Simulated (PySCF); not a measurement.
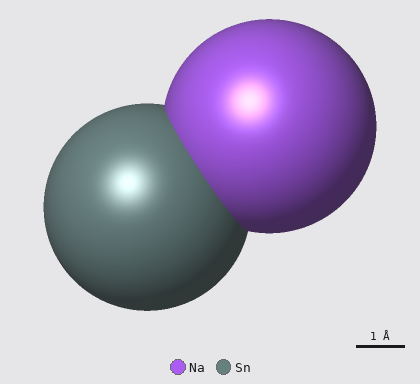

A diatomic species, drawn at its PBE/aug-cc-pVDZ(-PP) (UKS) bond length. State: charge −1, triplet. Singly occupied orbitals: π↑↑. Program: PySCF 2.14.0; Na aug-cc-pVDZ, Sn aug-cc-pVDZ-PP with ECP28; scalar-relativistic core potentials.

Give the equilibrium distance, the harmonic wavenumber and the dissociation energy to ground-configuration atoms with BP86/aug-cc-pVDZ(-PP) (UKS); PBE/aug-cc-pVDZ(-PP) (UKS); TPSS/aug-cc-pVDZ(-PP) (UKS).

The species is NaSn(-).

```
                      level  r_e (Å)  ω_e (cm⁻¹)  D_e (eV)
BP86/aug-cc-pVDZ(-PP) (UKS)    3.086         145      1.00
 PBE/aug-cc-pVDZ(-PP) (UKS)    3.090         145      1.02
TPSS/aug-cc-pVDZ(-PP) (UKS)    3.114         141      1.06
```

The determinant isn't a pure spin state (⟨S²⟩ up to 2.43).
